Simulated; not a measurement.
# States layer by layer in 1T-IrSe₂ under 1T-MnBr₂

The density of states of 1T-IrSe₂ under 1T-MnBr₂, projected onto the atoms of each layer (PBE+U-D4, 18 × 18 k-points in the plane). Symbols along the top name the layers, the dashed line is the Fermi level. The brightest or darkest 1 % of values share one colour.

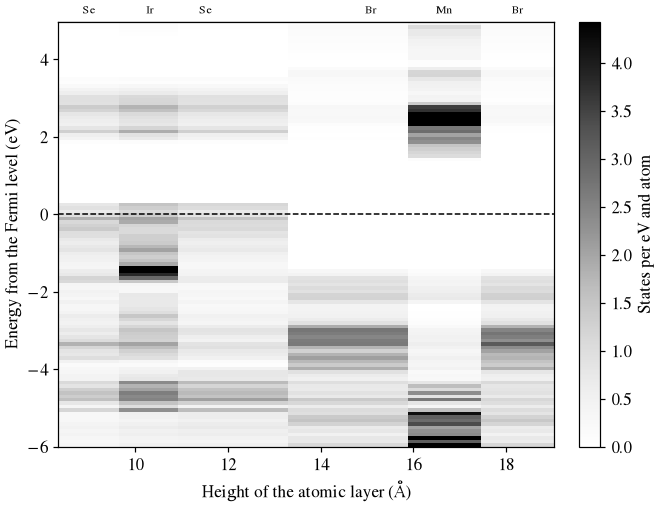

Within 1 eV of the Fermi level the Ir layer at 10.3 Å has the most states, 0.93 per eV and atom, and several layers, among them the Br one at 18.3 Å, the fewest, 0.00. Spin–orbit coupling is left out. Both sheets share one cell in the plane, so at least one of them is strained.

Unless a measurement is named, the values are calculated.

Run time: 63 s on 4 threads of Intel Xeon Platinum 8488C (Sapphire Rapids), shared host (SCF, bands and DOS, PBE+U-D4, spin-polarised, MnIrSe2Br2, 6 atoms, k-mesh 18×18×1, cutoff 420 eV).
